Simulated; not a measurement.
# BH$_{3}$O···OH (doublet): what the fields show

```yaml
atoms:
  - { symbol: B, position_ang: [-0.2531, 0.0392, -0.1896] }
  - { symbol: H, position_ang: [-0.7243, 0.4030, 0.8721] }
  - { symbol: O, position_ang: [0.8982, -0.6289, -0.1962] }
  - { symbol: H, position_ang: [1.1757, -0.6590, 0.7782] }
  - { symbol: H, position_ang: [-0.8543, 0.2886, -1.2248] }
  - { symbol: O, position_ang: [0.7654, -0.2379, 2.3657] }
  - { symbol: H, position_ang: [0.1896, -0.9579, 2.7118] }
```

Not at a stationary point (largest force 0.9 eV/Å).

All numbers below come from UKS PBE/def2-SVP.

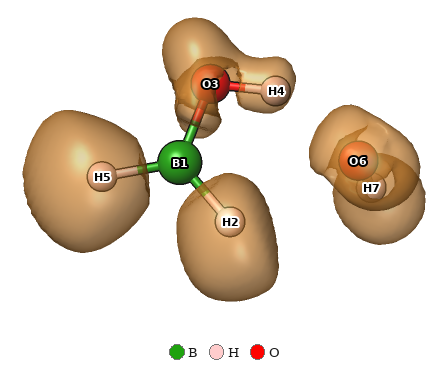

Figure 1. Isosurface of the electron localisation function at 0.8 (orange), seen across its widest extent. Only the valence region is drawn (cores and ρ < 0.01 e/Å³ removed).

Q: Describe the localisation domains.

A: At this value the surface marks out three regions around hydrogen nuclei and one joined region spread over several atoms (H, O), in which their bonds and any lone pairs are merged.


O6···H4 (1.69 Å): the ELF dips to about 0.25 between them (by its geometry a hydrogen bond between the two molecules, with no shared pair). B–O (1.33 Å): the ELF peaks at about 0.90 between the atoms: a polar covalent bond.

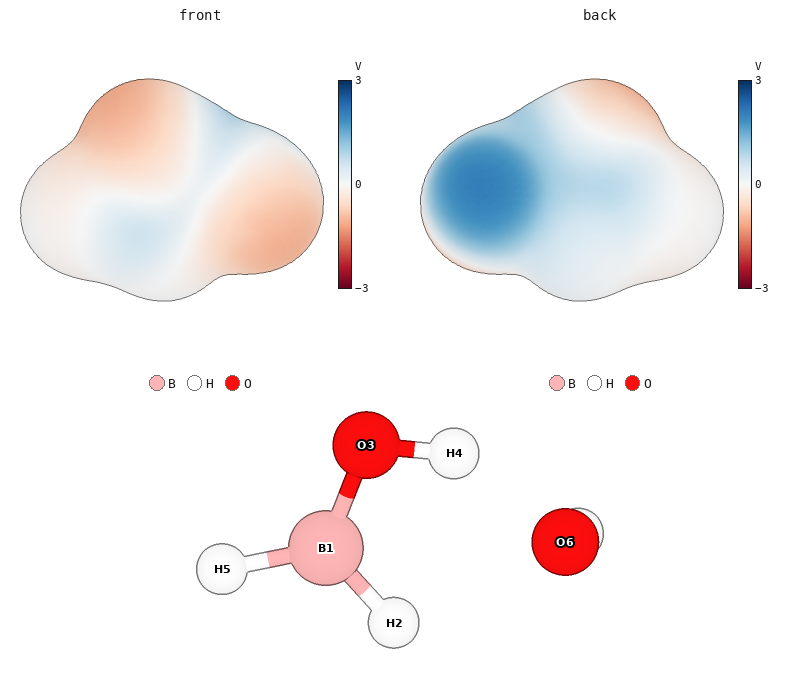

Figure 2. The molecular electrostatic potential painted on the density surface at 0.001 e/bohr³, seen from the front and from behind; red is negative and blue positive. The bare structure is drawn below in the same view.

Q: Where is the surface potential most negative and most positive?

A: The most negative region (about −1.1 V) lies over O3 and O6, the most positive (about +2.0 V) over H7.

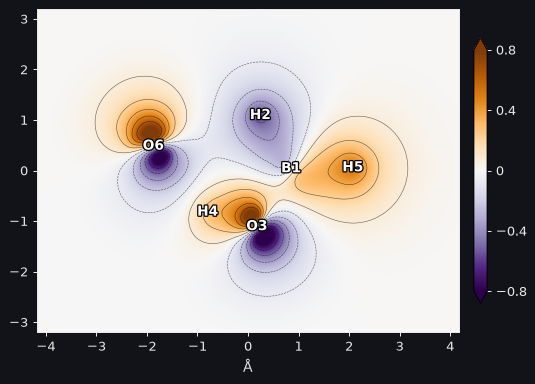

Figure 3. The HOMO (α) on the plane of atoms B1, O3 and H4 (values in Å⁻³ᐟ²; the overall sign is arbitrary).

Q: Describe this orbital and give its energy.

A: By Hirshfeld shares it lies mainly on O6 (about 30 %), O3 (about 25 %), B1 (about 15 %), H5 (about 10 %) and H2 (about 10 %). Its energy is −7.20 eV.

The PBE/def2-SVP relaxation behind this (7 atoms in its input) took 70 s of wall time on one thread of Arm Neoverse V1, with a peak memory of 0.13 GiB. Command: `dft run input.yaml --threads 1 --pin off --max-ram 2048MiB --backend cpu --events-out ev --progress --plain --runs-dir out`. The host was shared, so the time is rough. The program was a development build.
